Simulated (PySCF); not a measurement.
## Electronic structure of C₅H₁₁NSi (SMILES CC(C)[SiH2]CC#N) in real space

```tsv
atom	x (Å)	y (Å)	z (Å)
C	-1.0302	0.7009	0.8164
C	-0.6572	-0.4998	-0.0541
C	-1.9182	-1.1512	-0.6186
Si	0.5530	-0.0322	-1.4521
C	2.0799	0.8763	-0.7144
C	2.5986	0.1758	0.4148
N	2.9887	-0.4007	1.3236
H	-1.7281	0.4003	1.5966
H	-0.1505	1.1205	1.2998
H	-1.5054	1.4786	0.2209
H	-0.1652	-1.2345	0.5942
H	-2.5798	-1.4660	0.1870
H	-1.6711	-2.0249	-1.2174
H	-2.4614	-0.4502	-1.2491
H	-0.0541	0.9085	-2.4030
H	1.0183	-1.2352	-2.1495
H	2.8631	0.9536	-1.4683
H	1.8106	1.8865	-0.4032
```

Geometry: GFN2-xTB.

The calculation used PySCF, PBE0/pcSseg-1, SCF density, gas phase, non-relativistic.

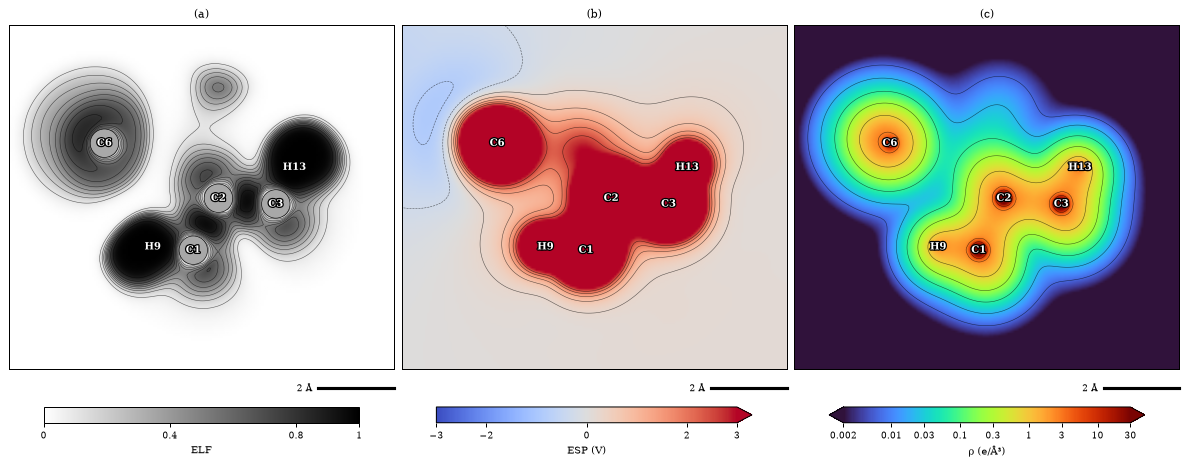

Figure 1. (a) electron localisation function; (b) electrostatic potential; (c) electron density on the plane of atoms C1, C2 and C3. Grey discs cover the atomic cores in the ELF map.

What does the map show?

Answer. Atoms in the plane: C and H.
C–H (1.09 Å): the density is about 2 e/Å³ at the midpoint; the ELF climbs to about 1 towards the hydrogen, as it does in any bond to H; an ordinary covalent bond to hydrogen.
C–C (1.53 Å): ρ is about 1.6 e/Å³ halfway; the ELF peaks at about 0.95 between the atoms: a covalent bond.
In this plane, outside the dense part of the molecule, the potential is most negative (−0.9 V) near N7, which lies off the plane.

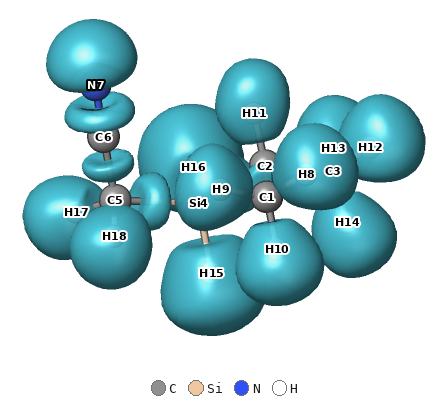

Figure 2. Isosurface of the ELF at 0.8 (cyan), seen from one side. Core shells and regions of very low density are left out.

Identify the bonds, lone pairs and shells in this picture.

Answer. The ELF exceeds this value in three regions between bonded C–C atoms (shared pairs), one region between bonded C–N atoms (shared pairs), two regions between bonded C–Si atoms (shared pairs), eleven regions around hydrogen nuclei and one lobe on N, pointing away from the bonds (lone pairs). Profiles from the grid: C–N (1.14 Å): the ELF peaks at about 0.85 between the atoms (a multiple bond). C–C (1.43 Å): the ELF peaks at about 0.95 between the atoms; localised, covalent bonding.

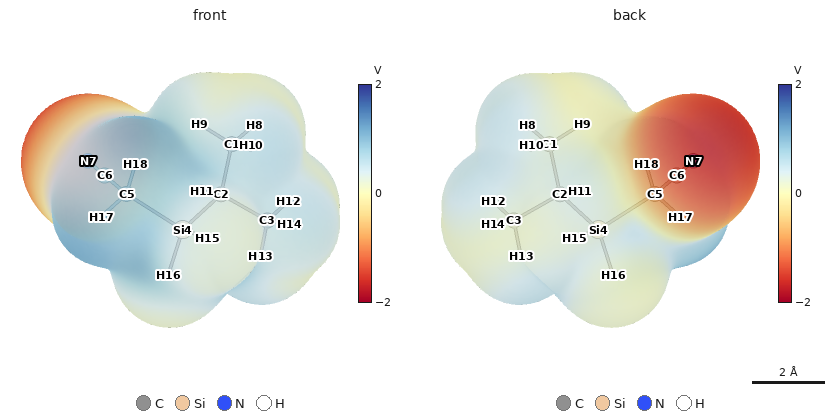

Figure 3. The electrostatic potential painted on the density surface at 0.001 e/bohr³, seen from the front and from behind; red is negative and blue positive.

Describe the electrostatic potential map.

Answer. The most negative region (about −1.8 V) lies over N7, the most positive (about +1.1 V) over Si4, H17 and H18. N7 is a likely acceptor of a hydrogen bond.

How polar is the molecule by this calculation?

Answer. Its dipole moment is 3.74 D.

Time and hardware: the PBE0/pcSseg-1 NMR shielding run behind this (18 atoms in its input) took 61 s (wall time) on one thread of Arm Neoverse N1, with a peak memory of 0.82 GiB. The host was shared, so the time is rough.
